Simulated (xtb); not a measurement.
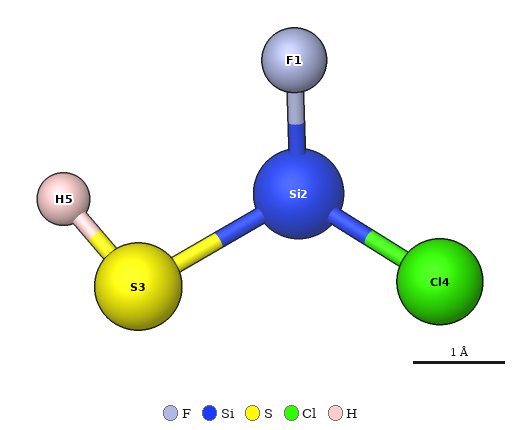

The structure as given in the input (ball-and-stick view, seen on its broad side; atoms are numbered from 1 in the order of the input). Bond lengths as drawn: Cl–Si 2.03 Å, F–Si 1.62 Å, H–S 1.32 Å and S–Si 2.12 Å.

**SiHSClF: frequency calculation**

The run: frequency calculation of SiHSClF, multiplicity 2, SMILES F[Si](S)Cl. Method and program: GFN1-xTB (xtb 6.7.1).

The geometry was optimised with GFN1-xTB.

**The input (mol.xyz)**
```
5

F      1.463299     0.706983    -0.497984
Si     0.215113    -0.308158    -0.646408
S     -1.259633     0.203329     0.787466
Cl     0.899757    -2.173246    -0.214892
H     -1.268537     1.497391     0.530518
```

**File xcontrol**
```
$hess
   sccacc=100
$end
```

Run on 1 thread of Intel Xeon @ 2.50GHz (Skylake/Cascade Lake), 189 GiB of memory available, shared host.

Run as:
```bash
xtb mol.xyz --hess --gfn 1 --input xcontrol --uhf 1 --parallel 1 > out.txt 2> xtb.err
```

**The program's output**
```
* xtb version 6.7.1
   ID    Z sym.   atoms
    1    9 F      1
    2   14 Si     2
    3   16 S      3
    4   17 Cl     4
    5    1 H      5

           -------------------------------------------------
          |                Calculation Setup                |
           -------------------------------------------------

          program call               : xtb mol.xyz --hess --gfn 1 --input xcontrol --uhf 1 --parallel 1
          coordinate file            : mol.xyz
          omp threads                :                     1

           -------------------------------------------------
          |                 G F N 1 - x T B                 |
           -------------------------------------------------

      * Hamiltonian:
        H0-scaling (s, p, d)           1.850000    2.250000    2.000000
        zeta-weighting                 0.000000
      * Dispersion:
        s8                             2.400000
        a1                             0.630000
        a2                             5.000000
        s9                             0.000000
      * Repulsion:
        kExp                           1.500000
        rExp                           1.000000
      * Coulomb:
        alpha                          2.000000
        third order                    atomic
        anisotropic                    false
      * Halogen bond correction:
        rad-scale                      1.300000
        damping                        0.440000

          ...................................................
          :                      SETUP                      :
          :.................................................:
          :  # basis functions                  36          :
          :  # atomic orbitals                  33          :
          :  # shells                           13          :
          :  # electrons                        25          :
          :  # halogen bonds                     1          :
          :  max. iterations                   250          :
          :  Hamiltonian                  GFN1-xTB          :
          :  restarted?                      false          :
          :  GBSA solvation                  false          :
          :  PC potential                    false          :
          :  electronic temp.          300.0000000     K    :
          :  accuracy                    1.0000000          :
          :  -> integral cutoff          0.2500000E+02      :
          :  -> integral neglect         0.1000000E-07      :
          :  -> SCF convergence          0.1000000E-05 Eh   :
          :  -> wf. convergence          0.2000000E-04 e    :
          :  Broyden damping             0.4000000          :
          :  net charge                          0          :
          :  unpaired electrons                  1          :
          ...................................................

 iter      E             dE          RMSdq      gap      omega  full diag
   1    -15.6300340 -0.156300E+02  0.622E+00    4.81       0.0  T
   2    -15.6445745 -0.145405E-01  0.361E+00    4.52       1.0  T
   3    -15.6381529  0.642167E-02  0.141E+00    4.74       1.0  T
   4    -15.6481298 -0.997699E-02  0.249E-01    4.64       1.0  T
   5    -15.6482653 -0.135496E-03  0.897E-02    4.66       1.0  T
   6    -15.6482758 -0.104849E-04  0.116E-02    4.66       3.9  T
   7    -15.6482760 -0.197792E-06  0.150E-03    4.66      29.8  T
   8    -15.6482760 -0.999487E-08  0.139E-04    4.66     322.4  T
   9    -15.6482760 -0.444906E-10  0.895E-05    4.66     499.6  T

   *** convergence criteria satisfied after 9 iterations ***

         #    Occupation            Energy/Eh            Energy/eV
      -------------------------------------------------------------
         1        2.0000           -0.9017225             -24.5371
       ...           ...                  ...                  ...
         7        2.0000           -0.5272306             -14.3467
         8        2.0000           -0.5053960             -13.7525
         9        2.0000           -0.4731405             -12.8748
        10        2.0000           -0.4671395             -12.7115
        11        2.0000           -0.4575064             -12.4494
        12        2.0000           -0.4240080             -11.5378
        13        1.0000           -0.3251123              -8.8468 (HOMO)
        14                         -0.1539225              -4.1884 (LUMO)
        15                         -0.1444344              -3.9303
        16                         -0.1310664              -3.5665
        17                         -0.1110010              -3.0205
        18                         -0.0662073              -1.8016
       ...                                ...                  ...
        33                          0.9323320              25.3700
      -------------------------------------------------------------
                  HL-Gap            0.1711898 Eh            4.6583 eV
             Fermi-level           -0.3070388 Eh           -8.3550 eV

 SCC (total)                   0 d,  0 h,  0 min,  0.017 sec
 SCC setup                      ...        0 min,  0.000 sec (  1.290%)
 Dispersion                     ...        0 min,  0.000 sec (  0.293%)
 classical contributions        ...        0 min,  0.000 sec (  0.173%)
 integral evaluation            ...        0 min,  0.004 sec ( 25.105%)
 iterations                     ...        0 min,  0.005 sec ( 30.960%)
 molecular gradient             ...        0 min,  0.007 sec ( 39.865%)
 printout                       ...        0 min,  0.000 sec (  2.087%)

         :::::::::::::::::::::::::::::::::::::::::::::::::::::
         ::                     SUMMARY                     ::
         :::::::::::::::::::::::::::::::::::::::::::::::::::::
         :: total energy             -15.604026464959 Eh    ::
         :: gradient norm              0.000129532626 Eh/a0 ::
         :: HOMO-LUMO gap              4.658311484892 eV    ::
         ::.................................................::
         :: SCC energy               -15.648276037171 Eh    ::
         :: -> electrostatic           0.020020203138 Eh    ::
         :: repulsion energy           0.046239149700 Eh    ::
         :: dispersion energy         -0.001989577489 Eh    ::
         :: halogen bond corr.         0.000000000000 Eh    ::
         :: add. restraining           0.000000000000 Eh    ::
         :: total charge               0.000000000000 e     ::
         :::::::::::::::::::::::::::::::::::::::::::::::::::::

           -------------------------------------------------
          |                Numerical Hessian                |
           -------------------------------------------------
step length          :   0.00500
SCC accuracy         : 100.00000
Hessian scale factor :   1.00000
frozen atoms in %    :   0.00000    0
RMS gradient         :   0.00013
estimated CPU  time      0.01 min

writing file <hessian>.

 projected vibrational frequencies (cm⁻¹)
eigval :       -0.00    -0.00    -0.00     0.00     0.00     0.00
eigval :      114.98   174.21   220.22   240.65   492.49   580.65
eigval :      623.47   733.40  2640.37
           -------------------------------------------------
          |                Property Printout                |
           -------------------------------------------------

    * Orbital Energies and Occupations

         #    Occupation            Energy/Eh            Energy/eV
      -------------------------------------------------------------
         1        2.0000           -0.9017226             -24.5371
         2        2.0000           -0.8539750             -23.2378
         3        2.0000           -0.8177429             -22.2519
         4        2.0000           -0.5701757             -15.5153
         5        2.0000           -0.5342838             -14.5386
         6        2.0000           -0.5297194             -14.4144
         7        2.0000           -0.5272301             -14.3467
Molecule has no symmetry elements
It seems to be the C1 point group
         8        2.0000           -0.5053957             -13.7525
         9        2.0000           -0.4731405             -12.8748
        10        2.0000           -0.4671397             -12.7115
        11        2.0000           -0.4575058             -12.4494
        12        2.0000           -0.4240068             -11.5378
        13        1.0000           -0.3251116              -8.8467 (HOMO)
        14                         -0.1539217              -4.1884 (LUMO)
        15                         -0.1444334              -3.9302
        16                         -0.1310655              -3.5665
        17                         -0.1110004              -3.0205
        18                         -0.0662062              -1.8016
        19                         -0.0383645              -1.0440
        20                         -0.0347122              -0.9446
        21                         -0.0333196              -0.9067
        22                         -0.0297888              -0.8106
        23                         -0.0262637              -0.7147
        24                         -0.0225922              -0.6148
       ...                                ...                  ...
        33                          0.9323328              25.3701
      -------------------------------------------------------------
                  HL-Gap            0.1711899 Eh            4.6583 eV
             Fermi-level           -0.3070380 Eh           -8.3549 eV

  Mulliken/CM5 charges         n(s)   n(p)   n(d)
     1F    -0.25770 -0.23703   1.775  5.482  0.000
     2Si    0.39430  0.29636   1.280  1.392  0.933
     3S    -0.18136 -0.22417   1.892  4.294 -0.004
     4Cl   -0.10409 -0.05793   1.894  5.209  0.001
     5H     0.14885  0.22276   0.851  0.000  0.000

Wiberg/Mayer (AO) data.
largest (>0.10) Wiberg bond orders for each atom

 ---------------------------------------------------------------------------
     #   Z sym  total        # sym  WBO       # sym  WBO       # sym  WBO
 ---------------------------------------------------------------------------
     1   9 F    1.282 --     2 Si   1.220
     2  14 Si   3.996 --     4 Cl   1.395     3 S    1.327     1 F    1.220
     3  16 S    2.335 --     2 Si   1.327     5 H    0.930
     4  17 Cl   1.475 --     2 Si   1.395
     5   1 H    0.996 --     3 S    0.930
 ---------------------------------------------------------------------------

Topologies differ in total number of bonds
Writing topology from bond orders to xtbtopo.mol

 dipole moment from electron density (au)
     X       Y       Z
  -0.5293   0.5543  -0.3213  total (Debye):    2.112

           -------------------------------------------------
          |               Frequency Printout                |
           -------------------------------------------------
 projected vibrational frequencies (cm⁻¹)
eigval :       -0.00    -0.00    -0.00     0.00     0.00     0.00
eigval :      114.98   174.21   220.22   240.65   492.49   580.65
eigval :      623.47   733.40  2640.37
 reduced masses (amu)
   1: 26.21   2: 32.38   3: 25.29   4: 30.73   5: 31.15   6: 29.88   7: 25.63   8: 21.00
   9:  9.69  10: 26.52  11: 28.61  12: 29.98  13:  4.95  14: 22.86  15:  1.95
 IR intensities (km·mol⁻¹)
   1:  0.47   2:  0.21   3:  0.38   4:  0.14   5:  0.36   6:  0.51   7:  6.36   8: 18.81
   9: 33.01  10: 35.94  11: 52.81  12:242.70  13: 37.90  14:279.51  15:162.74
 Raman intensities (Ä⁴*amu⁻¹)
   1:  0.00   2:  0.00   3:  0.00   4:  0.00   5:  0.00   6:  0.00   7:  0.00   8:  0.00
   9:  0.00  10:  0.00  11:  0.00  12:  0.00  13:  0.00  14:  0.00  15:  0.00
 output can be read by thermo (or use thermo option).
 writing <g98.out> molden fake output.
 recommended (thermochemical) frequency scaling factor: 1.0
           -------------------------------------------------
          |             Thermodynamic Functions             |
           -------------------------------------------------

c1  symmetry found (for desy threshold:  0.10E+00) used in thermo

          ...................................................
          :                      SETUP                      :
          :.................................................:
          :  # frequencies                           9      :
          :  # imaginary freq.                       0      :
          :  linear?                             false      :
          :  only rotor calc.                    false      :
          :  symmetry                               c1      :
          :  rotational number                       1      :
          :  scaling factor                  1.0000000      :
          :  rotor cutoff                   50.0000000 cm⁻¹ :
          :  imag. cutoff                  -20.0000000 cm⁻¹ :
          :.................................................:

    mode    ω/cm⁻¹     T·S(HO)/kcal·mol⁻¹    T·S(FR)/kcal·mol⁻¹   T·S(vib)
   ------------------------------------------------------------------------
       1    114.98    -0.94901 ( 96.55%)    -0.80964 (  3.45%)    -0.94420
       2    174.21    -0.71245 ( 99.33%)    -0.68663 (  0.67%)    -0.71228
       3    220.22    -0.58357 ( 99.73%)    -0.61723 (  0.27%)    -0.58366
       4    240.65    -0.53609 ( 99.81%)    -0.59096 (  0.19%)    -0.53620
   ------------------------------------------------------------------------

   temp. (K)  partition function   enthalpy   heat capacity  entropy
                                   cal/mol     cal/K/mol   cal/K/mol   J/K/mol
 298.15  VIB   11.7                 1873.908     11.448     11.154
         ROT  0.194E+06              888.752      2.981     27.173
         INT  0.226E+07             2762.660     14.429     38.326
         TR   0.120E+28             1481.254      4.968     40.132
         TOT                        4243.9143    19.3967    78.4585   328.2705

       T/K    H(0)-H(T)+PV         H(T)/Eh          T*S/Eh         G(T)/Eh
   ------------------------------------------------------------------------
    298.15    0.676311E-02    0.200231E-01    0.372782E-01   -0.172551E-01
   ------------------------------------------------------------------------

         :::::::::::::::::::::::::::::::::::::::::::::::::::::
         ::                  THERMODYNAMIC                  ::
         :::::::::::::::::::::::::::::::::::::::::::::::::::::
         :: total free energy         -15.621281597669 Eh   ::
         ::.................................................::
         :: total energy              -15.604026464970 Eh   ::
         :: zero point energy           0.013259943810 Eh   ::
         :: G(RRHO) w/o ZPVE           -0.030515076508 Eh   ::
         :: G(RRHO) contrib.           -0.017255132698 Eh   ::
         :::::::::::::::::::::::::::::::::::::::::::::::::::::

           -------------------------------------------------
          | TOTAL ENERGY              -15.604026464970 Eh   |
          | TOTAL ENTHALPY            -15.584003413224 Eh   |
          | TOTAL FREE ENERGY         -15.621281597669 Eh   |
          | GRADIENT NORM               0.000128986131 Eh/α |
          | HOMO-LUMO GAP               4.658314948653 eV   |
           -------------------------------------------------

------------------------------------------------------------------------
------------------------------------------------------------------------
 total:
 *  cpu-time:     0 d,  0 h,  0 min,  0.455 sec
 * ratio c/w:     0.997 speedup
 SCF:
 *  cpu-time:     0 d,  0 h,  0 min,  0.017 sec
 * ratio c/w:     1.000 speedup
 analytical hessian:
 *  cpu-time:     0 d,  0 h,  0 min,  0.423 sec
 * ratio c/w:     0.997 speedup
```

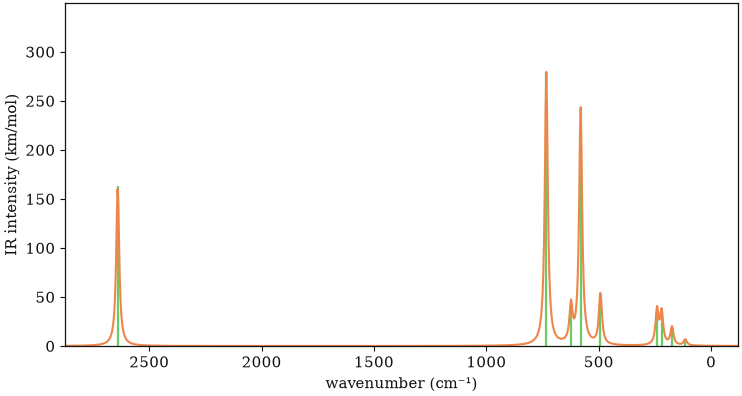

Harmonic infrared spectrum, unscaled: sticks (degenerate modes added up, dark ones marked on the axis) with a Lorentzian envelope of 16 cm⁻¹ full width, scaled to the tallest stick. 9 modes from 115 to 2640 cm⁻¹, none imaginary. The strongest line is at 733 cm⁻¹ (280 km/mol). All modes, in cm⁻¹ (km/mol): 115 (6.4), 174 (18.8), 220 (33), 241 (36), 492 (53), 581 (243), 623 (38), 733 (280), 2640 (163).

**Summary**

| quantity | value |
| --- | --- |
| outcome | converged |
| electrons treated | 25 |
| total energy | −15.604026 hartree |
| dispersion energy | −0.001990 hartree |
| basis functions | 36 |
| zero-point energy | 0.013260 hartree |
| dipole moment | 2.11 D |
| wavenumbers, lowest and highest | 115 and 2640 cm⁻¹ |
| wall time | 0.5 s |
| peak memory | 0.072 GiB |

**Notes**

Settings chosen away from the usual ones: method = gfn1-xtb; task = frequencies; x = {"hess_scc_accuracy": 100}; geo = {"prev": "A"}. These settings are looser than, or depart from, a standard set-up, so the numbers are not reference values for this system. The record of the run, not the program, notes: no spin polarisation: high-spin states lie too high.
